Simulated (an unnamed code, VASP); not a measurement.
# Li6Zr4C3O3 (3 units of Li2O (111) on ZrC(111)) in two plane-wave programs

Wanted: the spread between two codes on one cell, functional and k mesh.

Calculated with the unnamed code; plane waves, with VASP 6.6.1 beside it; single point at PBEsol.

### Step 1. The starting structure

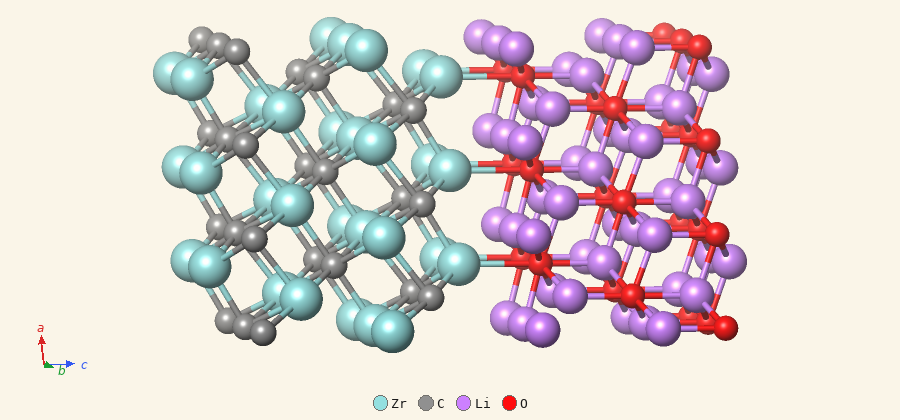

Start, viewed from the side, with the c axis across the page; zirconium light teal, carbon grey, lithium purple, oxygen red. 3×2×1 cells are drawn. Bonds to atoms that aren't drawn are left out. Some periodic images of atoms are drawn too.

The cell holds 16 atoms: 4 Zr, 3 C, 6 Li and 3 O. Cell: a = 3.267 Å, b = 3.267 Å, c = 35.467 Å, α = 90.0°, β = 90.0°, γ = 120.0°. Vacuum lies along c.

### Step 2. VASP: single point, PBEsol

With cell and atoms fixed, the geometry can't cause a difference; cores, projectors, grids and the points listed under the comparison can.

Lines of VASP's logs that name or quote its potential files are left out.

Input file INCAR:

```
SYSTEM = Li6Zr4C3O3
PREC = Normal
ENCUT = 400
EDIFF = 1E-06
NELM = 120
ISMEAR = -1
SIGMA = 0.1
LREAL = Auto
ALGO = Fast
GGA = PS
NBANDS = 78
LORBIT = 11
LWAVE = .FALSE.
LCHARG = .TRUE.
IDIPOL = 3
LDIPOL = .TRUE.
DIPOL = 0.5 0.5 0.529
LVHAR = .TRUE.
LVACPOTAV = .TRUE.
LELF = .TRUE.
NEDOS = 1500
```

Input file POSCAR:

```
Li6Zr4C3O3
1.0
    3.2668333300      0.0000000000      0.0000000000
   -1.6334166600      2.8291606500      0.0000000000
    0.0000000000      0.0000000000     35.4668112194
Zr C Li O
4 3 6 3
Direct
    0.6666666700      0.3333333300      0.2722232416
    0.3333333300      0.6666666700      0.3459011057
    0.0000000000      0.0000000000      0.4195484169
    0.6666666700      0.3333333300      0.4940754125
    0.0000000000      0.0000000000      0.3042313745
    0.6666666700      0.3333333300      0.3830130309
    0.3333333300      0.6666666700      0.4614924928
    0.0000000033      0.9999999967      0.5531655348
    0.3333333333      0.6666666667      0.5855333926
    0.6666666633      0.3333333367      0.6235931409
    0.0000000033      0.9999999967      0.6607518134
    0.3333333333      0.6666666667      0.6982150056
    0.6666666633      0.3333333367      0.7350734066
    0.6666666633      0.3333333367      0.5666658377
    0.3333333333      0.6666666667      0.6411413335
    0.0000000033      0.9999999967      0.7162368979
```

Input file KPOINTS:

```
Automatic mesh
0
Gamma
12 12 1
0 0 0
```

Potentials, in the order of the species: Zr_sv, C, Li and O (PBE family, release 64).

On the command line:

```sh
$ mpirun -np 4 vasp_std
```

Numbers of over 12 decimals in the logs are rounded to 6 here.

What it wrote:

```text
[banner, memory and clock lines left out]
running    4 mpi-ranks, on    1 nodes
 distrk:  each k-point on    4 cores,    1 groups
 distr:  one band on    1 cores,    4 groups

 POSCAR found type information on POSCAR ZrC LiO
 POSCAR found :  4 types and      16 ions
|                                                                             |
|               ----> ADVICE to this user running VASP <----                  |
|                                                                             |
|     You enforced a specific xc type in the INCAR file but a different       |
|     [... a line on the potential file left out ...]
|     I HOPE YOU KNOW WHAT YOU ARE DOING!                                     |
|                                                                             |

 LDA part: xc-table for (Slater+PW92), standard interpolation
|                                                                             |
|           W    W    AA    RRRRR   N    N  II  N    N   GGGG   !!!           |
|           W    W   A  A   R    R  NN   N  II  NN   N  G    G  !!!           |
|           W    W  A    A  R    R  N N  N  II  N N  N  G       !!!           |
|           W WW W  AAAAAA  RRRRR   N  N N  II  N  N N  G  GGG   !            |
|           WW  WW  A    A  R   R   N   NN  II  N   NN  G    G                |
|           W    W  A    A  R    R  N    N  II  N    N   GGGG   !!!           |
|                                                                             |
|     The number of bands has been changed from the values supplied in        |
|     The orbitals not found in the WAVECAR file will be initialized with     |
|     random numbers, which is usually adequate. For correlated               |
|     calculations, however, you should redo the groundstate calculation.     |
|     I found NBANDS = 78. Now, NBANDS = 80.                                  |
|                                                                             |

 POSCAR, INCAR and KPOINTS ok, starting setup
 FFT: planning ... GRIDC
 FFT: planning ... GRID_SOFT
 FFT: planning ... GRID
 WAVECAR not read
 entering main loop
       N       E                     dE             d eps       ncg     rms          rms(c)
DAV:   1     0.575196023876E+03    0.57520E+03   -0.35642E+04  3336   0.775E+02
DAV:   2    -0.717396512775E+02   -0.64694E+03   -0.61723E+03  3664   0.260E+02
DAV:   3    -0.129050868457E+03   -0.57311E+02   -0.56354E+02  4328   0.628E+01
DAV:   4    -0.134957290245E+03   -0.59064E+01   -0.58576E+01  5176   0.156E+01
DAV:   5    -0.135246950048E+03   -0.28966E+00   -0.28961E+00  4304   0.273E+00    0.435E+01
RMM:   6    -0.485920441636E+03   -0.35067E+03   -0.15306E+02  4656   0.211E+01    0.737E+01
RMM:   7    -0.327678140436E+03    0.15824E+03   -0.25971E+01  4287   0.104E+01    0.435E+01
RMM:   8    -0.300443768083E+03    0.27234E+02   -0.35398E+01  4327   0.109E+01    0.608E+01
RMM:   9    -0.234235000865E+03    0.66209E+02   -0.93745E+00  4262   0.631E+00    0.469E+01
RMM:  10    -0.180174419011E+03    0.54061E+02   -0.49139E+00  4485   0.531E+00    0.362E+01
RMM:  11    -0.147961905992E+03    0.32213E+02   -0.55585E+00  4843   0.463E+00    0.276E+01
RMM:  12    -0.138617382061E+03    0.93445E+01   -0.13755E+00  4538   0.254E+00    0.189E+01
RMM:  13    -0.133138778074E+03    0.54786E+01   -0.10636E+00  4691   0.225E+00    0.201E+01
RMM:  14    -0.124772496260E+03    0.83663E+01   -0.34349E+00  4809   0.334E+00    0.115E+01
[...]
RMM:  32    -0.113142862482E+03    0.51866E-03   -0.24129E-04  5196   0.269E-02    0.954E-02
RMM:  33    -0.113142018929E+03    0.84355E-03   -0.11611E-04  5175   0.192E-02    0.892E-02
RMM:  34    -0.113141529219E+03    0.48971E-03   -0.12316E-04  4874   0.223E-02    0.615E-02
RMM:  35    -0.113141191359E+03    0.33786E-03   -0.95121E-05  5016   0.181E-02    0.594E-02
RMM:  36    -0.113141261606E+03   -0.70246E-04   -0.46437E-05  5000   0.108E-02    0.503E-02
RMM:  37    -0.113141401053E+03   -0.13945E-03   -0.16945E-04  5009   0.149E-02    0.269E-02
RMM:  38    -0.113141342678E+03    0.58375E-04   -0.10054E-04  4901   0.111E-02    0.119E-02
RMM:  39    -0.113141405484E+03   -0.62806E-04   -0.21687E-05  4378   0.543E-03    0.120E-02
WARNING in EDDRMM: call to ZHEGV failed, returncode =   6  3      6
RMM:  40    -0.113141413222E+03   -0.77379E-05   -0.26806E-05  4269   0.505E-03    0.969E-03
RMM:  41    -0.113141420436E+03   -0.72141E-05   -0.59423E-06  3968   0.363E-03    0.729E-03
RMM:  42    -0.113141421490E+03   -0.10538E-05   -0.86415E-06  3898   0.332E-03    0.411E-03
RMM:  43    -0.113141421033E+03    0.45737E-06   -0.24118E-06  3634   0.208E-03
|                                                                             |
|           W    W    AA    RRRRR   N    N  II  N    N   GGGG   !!!           |
|           W    W   A  A   R    R  NN   N  II  NN   N  G    G  !!!           |
|           W    W  A    A  R    R  N N  N  II  N N  N  G       !!!           |
|           W WW W  AAAAAA  RRRRR   N  N N  II  N  N N  G  GGG   !            |
|           WW  WW  A    A  R   R   N   NN  II  N   NN  G    G                |
|           W    W  A    A  R    R  N    N  II  N    N   GGGG   !!!           |
|                                                                             |
|     Did not find any points to average over, which means that no vacuum     |
|     field-free region was found. Please increase the size of  your cell     |
|     in the dimension of the dipole correction to obtain accurate            |
|     workfunction values.                                                    |
|                                                                             |

   1 F= -.11314142E+03 E0= -.11304971E+03  d E =-.183423E+00
|                                                                             |
|           W    W    AA    RRRRR   N    N  II  N    N   GGGG   !!!           |
|           W    W   A  A   R    R  NN   N  II  NN   N  G    G  !!!           |
|           W    W  A    A  R    R  N N  N  II  N N  N  G       !!!           |
|           W WW W  AAAAAA  RRRRR   N  N N  II  N  N N  G  GGG   !            |
|           WW  WW  A    A  R   R   N   NN  II  N   NN  G    G                |
|           W    W  A    A  R    R  N    N  II  N    N   GGGG   !!!           |
|                                                                             |
|     Did not find any points to average over, which means that no vacuum     |
|     field-free region was found. Please increase the size of  your cell     |
|     in the dimension of the dipole correction to obtain accurate            |
|     workfunction values.                                                    |
|                                                                             |
```

Hardware: 4 MPI ranks of AMD EPYC 9R14 (Zen 4), shared host.

From OUTCAR (step 2):

```text
ion  position               nearest neighbor table
   1  0.667  0.333  0.272-   5 2.20   5 2.20   5 2.20   2 3.22   2 3.22   2 3.22
   2  0.333  0.667  0.346-   6 2.30   6 2.30   6 2.30   5 2.40   5 2.40   5 2.40   3 3.22   3 3.22
                             3 3.22   1 3.22   1 3.22   1 3.22
   3  0.000  0.000  0.420-   6 2.29   6 2.29   6 2.29   7 2.40   7 2.40   7 2.40   2 3.22   2 3.22
                             2 3.22   4 3.25   4 3.25   4 3.25
   4  0.667  0.333  0.494-   7 2.21   7 2.21   7 2.21  14 2.57   8 2.82   8 2.82   8 2.82   3 3.25
                             3 3.25   3 3.25
   5  0.000  0.000  0.304-   1 2.20   1 2.20   1 2.20   2 2.40   2 2.40   2 2.40
   6  0.667  0.333  0.383-   3 2.29   3 2.29   3 2.29   2 2.30   2 2.30   2 2.30
   7  0.333  0.667  0.461-   4 2.21   4 2.21   4 2.21   3 2.40   3 2.40   3 2.40
   8  0.000  1.000  0.553-  14 1.95  14 1.95  14 1.95   9 2.21   9 2.21   9 2.21   4 2.82   4 2.82
                             4 2.82  10 3.13  10 3.13  10 3.13
   9  0.333  0.667  0.586-  15 1.97  14 2.00  14 2.00  14 2.00   8 2.21   8 2.21   8 2.21  10 2.32
                            10 2.32  10 2.32  11 3.27  11 3.27  11 3.27
  10  0.667  0.333  0.624-  15 1.99  15 1.99  15 1.99  14 2.02  11 2.30  11 2.30  11 2.30   9 2.32
                             9 2.32   9 2.32   8 3.13   8 3.13   8 3.13  12 3.25  12 3.25  12 3.25
  11  0.000  1.000  0.661-  16 1.97  15 2.01  15 2.01  15 2.01  10 2.30  10 2.30  10 2.30  12 2.31
                            12 2.31  12 2.31  13 3.24  13 3.24  13 3.24   9 3.27   9 3.27   9 3.27
  12  0.333  0.667  0.698-  16 1.99  16 1.99  16 1.99  15 2.02  13 2.29  13 2.29  13 2.29  11 2.31
                            11 2.31  11 2.31  10 3.25  10 3.25  10 3.25
  13  0.667  0.333  0.735-  16 2.00  16 2.00  16 2.00  12 2.29  12 2.29  12 2.29  11 3.24  11 3.24
                            11 3.24
  14  0.667  0.333  0.567-   8 1.95   8 1.95   8 1.95   9 2.00   9 2.00   9 2.00  10 2.02   4 2.57

  LATTYP: Found a hexagonal cell.
 ALAT       =     3.2668333300
 C/A-ratio  =    10.8566332092

 Subroutine GETGRP returns: Found  6 space group operations
 (whereof  6 operations were pure point group operations)

The static configuration has the point symmetry C_3v.

 Found     19 irreducible k-points:

   k-points           NKPTS =     19   k-points in BZ     NKDIM =     19   number of bands    NBANDS=     80

   dimension x,y,z NGX =    16 NGY =   16 NGZ =  180
   dimension x,y,z NGXF=    32 NGYF=   32 NGZF=  360

   ENCUT  =  400.0 eV  29.40 Ry    5.42 a.u.   5.33  5.33 57.84*2*pi/ulx,y,z

   NELECT =      84.0000    total number of electrons

 k-points in reciprocal lattice and weights: Automatic mesh
   0.00000000  0.00000000  0.00000000       0.007
   0.08333333 -0.00000000  0.00000000       0.042
   0.16666667 -0.00000000  0.00000000       0.042
   0.25000000  0.00000000  0.00000000       0.042
   0.33333333  0.00000000  0.00000000       0.042
   0.41666667  0.00000000  0.00000000       0.042
   0.50000000  0.00000000  0.00000000       0.021
   0.08333333  0.08333333  0.00000000       0.042
   0.16666667  0.08333333  0.00000000       0.083
[...]
0.33333333  0.25000000  0.00000000       0.083
   0.33333333  0.33333333  0.00000000       0.014

 dipolmoment           0.000000      0.000000     -0.138210 electrons x Angstroem

 average (electrostatic) potential at core
       1 -80.5715       2 -79.9381       3 -79.8925       4 -80.1805       5 -51.6054
       6 -51.2418       7 -51.5271       8 -27.3358       9 -27.6944      10 -27.5118
      11 -27.3912      12 -27.2489      13 -27.8751      14 -73.4354      15 -73.0469
      16 -72.7416

 E-fermi :   2.6208

 k-point     1 :       0.0000    0.0000    0.0000
  band No.  band energies     occupation
    ...
     38       0.2824      2.00000
     39       1.2910      2.00000
     40       1.2912      2.00000
     41       2.0558      1.99299
     42       2.5883      1.16146
     43       3.0573      0.02511
     44       3.5160      0.00026
     45       3.5160      0.00026
     46       3.8043      0.00001
     47       4.1306      0.00000
    ...

 k-point     2 :       0.0833   -0.0000    0.0000
  band No.  band energies     occupation
    ...
     38       0.4606      2.00000
     39       0.9089      2.00000
     40       1.2542      2.00000
     41       2.1226      1.98637
     42       2.7088      0.58664
     43       3.0026      0.04300
     44       3.2040      0.00585
     45       3.6500      0.00007
     46       3.8223      0.00001
     47       4.1992      0.00000
    ...

 k-point     3 :       0.1667   -0.0000    0.0000
  band No.  band energies     occupation
    ...
     38       0.3078      2.00000
     39       0.4726      2.00000
     40       1.1628      2.00000
     41       2.1333      1.98486
     42       2.4620      1.66078
     43       2.8412      0.19887
     44       3.0627      0.02382
     45       3.6324      0.00008
     46       4.0465      0.00000
     47       4.0670      0.00000
    ...

  Total        1.6860901      1.6860901     -2.4961387      0.0000000      0.0000000     -0.0000000
  in kB        8.2410897      8.2410897    -12.2003577      0.0000000      0.0000000     -0.0000000
  external PRESSURE =       1.4272739 kB  Pullay stress =       0.0000000 kB

  energy-cutoff  :      400.00
  volume of cell :      327.80
      direct lattice vectors                 reciprocal lattice vectors
     3.266833330  0.000000000  0.000000000     0.306106832  0.176730861  0.000000000
    -1.633416660  2.829160650  0.000000000     0.000000000  0.353461724  0.000000000
     0.000000000  0.000000000 35.466811219     0.000000000  0.000000000  0.028195374

 POSITION                                       TOTAL-FORCE (eV/Angst)
 -----------------------------------------------------------------------------------
      1.63342      0.94305      9.65489        -0.000000      0.000000      0.023020
     -0.00000      1.88611     12.26801         0.000000      0.000000     -0.023158
      0.00000      0.00000     14.88004        -0.000000      0.000000      0.015635
      1.63342      0.94305     17.52328         0.000000      0.000000     -0.011560
      0.00000      0.00000     10.79012        -0.000000      0.000000     -0.000202
      1.63342      0.94305     13.58425        -0.000000      0.000000     -0.005862
     -0.00000      1.88611     16.36767         0.000000      0.000000     -0.004953
     -1.63342      2.82916     19.61902        -0.000000      0.000000      0.020649
      0.00000      1.88611     20.76700         0.000000      0.000000     -0.004992
      1.63342      0.94305     22.11686        -0.000000      0.000000     -0.001575
     -1.63342      2.82916     23.43476        -0.000000      0.000000     -0.014151
      0.00000      1.88611     24.76346        -0.000000      0.000000      0.002498
      1.63342      0.94305     26.07071        -0.000000      0.000000     -0.004621
      1.63342      0.94305     20.09783         0.000000     -0.000000      0.004726
      0.00000      1.88611     22.73924         0.000000     -0.000000      0.003919
     -1.63342      2.82916     25.40264        -0.000000      0.000000      0.000628
 -----------------------------------------------------------------------------------
    total drift:                               -0.000216     -0.000209     -0.008143

  FREE ENERGIE OF THE ION-ELECTRON SYSTEM (eV)
  ---------------------------------------------------
  free  energy   TOTEN  =      -113.1414210326 eV

  energy  without entropy=     -112.9579975638  energy(sigma->0) =     -113.04970930

 total charge
# of ion       s       p       d       tot
------------------------------------------
    1        2.211   5.991   1.758   9.959
    2        2.180   6.045   1.701   9.926
    3        2.182   6.046   1.701   9.930
    4        2.201   6.015   1.763   9.979
    5        0.889   1.504   0.000   2.393
    6        0.887   1.507   0.000   2.394
    7        0.889   1.494   0.000   2.383
    8        0.146   0.314   0.000   0.460
    9        0.133   0.283   0.000   0.415
   10        0.132   0.277   0.000   0.409
   11        0.132   0.275   0.000   0.407
   12        0.133   0.276   0.000   0.409
   13        0.107   0.208   0.000   0.315
   14        1.560   3.479   0.000   5.039
   15        1.556   3.496   0.000   5.052
   16        1.558   3.473   0.000   5.031
--------------------------------------------------
tot         16.895  40.682   6.923  64.501

[... 3 further parts left out ...]
```

(Part 1 of 2 ends here.)

[Lines on the potential files, build, host, timing and source positions are cut from VASP's logs without a mark.]

[Logs are printed without paths, hosts, clocks, repeated set-up lines and the standing remarks that a program may print on its own settings, such as how far it seeks lower states.]

[Hosts, paths, dates, database ids (printed as entryN), source tags and the programs' standing remarks are cut or masked in the printed files.]
